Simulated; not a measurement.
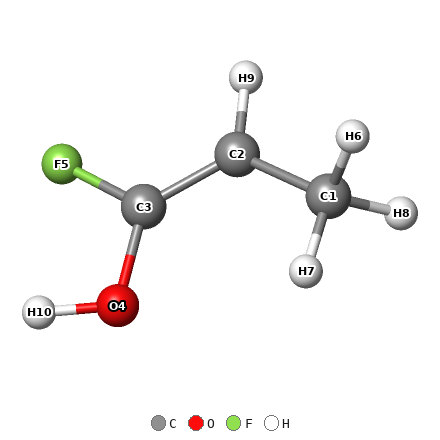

The system is C₃H₅FO, SMILES CC=C(O)F; the picture shows the reference structure. The first coordinate is: dihedral C2–C3–O4–H10; the second: dihedral C1–C2–C3–O4. Nothing is relaxed (all other coordinates rigid). Grid: 10 × 10 points. Points are written as (first, second). Energies are in kcal/mol, from the lowest grid point. The dihedral twists a double bond; near 90° a spin-restricted reference is unreliable. Level of theory: RKS PBE-D4/def2-TZVP.

Its coordinates:

```yaml
atoms:
  - { symbol: C, position_ang: [-1.1510, -0.7972, 0.0977] }
  - { symbol: C, position_ang: [-0.2040, 0.2358, 0.6237] }
  - { symbol: C, position_ang: [0.9120, 0.6094, -0.0021] }
  - { symbol: O, position_ang: [1.4012, 0.0907, -1.1517] }
  - { symbol: F, position_ang: [1.7271, 1.5771, 0.5019] }
  - { symbol: H, position_ang: [-2.1757, -0.3986, 0.0285] }
  - { symbol: H, position_ang: [-0.8527, -1.1420, -0.9007] }
  - { symbol: H, position_ang: [-1.1952, -1.6785, 0.7581] }
  - { symbol: H, position_ang: [-0.4046, 0.7178, 1.5803] }
  - { symbol: H, position_ang: [2.0260, 0.7345, -1.5327] }
```

Range: dihedral C2–C3–O4–H10 from −180 to 144°; dihedral C1–C2–C3–O4 from −180 to 144°.

Question: What will the energy surface look like?

Answer: The lowest grid point is at (−180°, 0°). Some other grid points that lie below all their computed neighbours, which need not make them true minima: (−180°, −180°) (0.30 kcal/mol higher); (0°, −180°) (1.5 kcal/mol higher); (0°, 0°) (1.8 kcal/mol higher). The highest grid point, (108°, −108°), lies 62.5 kcal/mol above the lowest.

| dihedral C1–C2–C3–O4 ↓, dihedral C2–C3–O4–H10 → | −180 | −144 | −108 | −72 | −36 | 0 | 36 | 72 | 108 | 144 |
| --- | --- | --- | --- | --- | --- | --- | --- | --- | --- | --- |
| 144 | 12.8 | 17.2 | 18.6 | 16.1 | 13.2 | 13.5 | 16.7 | 17.5 | 13.6 | 10.6 |
| 108 | 47.9 | 56.7 | 61.5 | 56.2 | 49.0 | 47.5 | 53.5 | 57.6 | 52.2 | 46.0 |
| 72 | 49.4 | 47.1 | 53.1 | 59.1 | 55.7 | 49.3 | 49.9 | 56.8 | 62.2 | 58.0 |
| 36 | 13.6 | 11.4 | 14.3 | 18.4 | 18.0 | 14.7 | 14.0 | 16.7 | 19.0 | 17.7 |
| 0 | 0.0 | 0.4 | 1.9 | 3.0 | 2.4 | 1.8 | 2.4 | 2.9 | 1.8 | 0.3 |
| −36 | 12.7 | 16.9 | 18.6 | 16.4 | 13.5 | 13.8 | 16.9 | 17.7 | 13.7 | 10.7 |
| −72 | 48.1 | 56.7 | 61.3 | 56.3 | 49.4 | 48.3 | 54.3 | 58.0 | 52.4 | 46.1 |
| −108 | 49.2 | 46.9 | 53.0 | 58.7 | 55.0 | 48.7 | 49.7 | 56.8 | 62.5 | 58.2 |
| −144 | 13.7 | 11.2 | 14.2 | 18.3 | 17.6 | 14.2 | 13.6 | 16.5 | 19.2 | 18.0 |
| −180 | 0.3 | 0.5 | 1.8 | 2.9 | 2.3 | 1.5 | 2.1 | 2.8 | 1.8 | 0.5 |

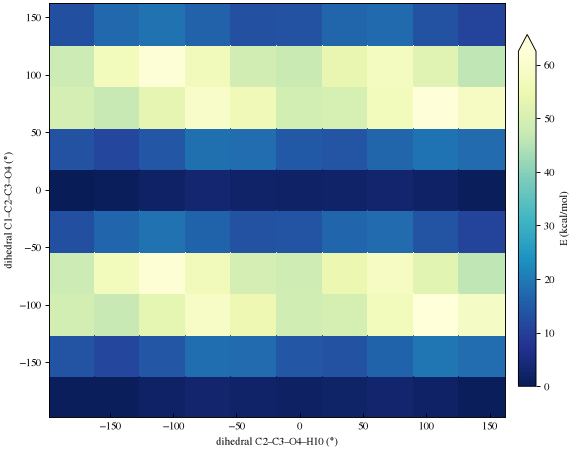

In the figure: one coloured cell a grid point, one colour for all values above the top of the scale.

Each point was launched as `dft run input.yaml --threads 1 --pin off --max-ram 2560MiB --backend cpu --events-out ev --progress --plain --runs-dir out`. Time for the 100 points that were run: 13 min on 1 thread of Arm Neoverse V1, with other jobs on the host.
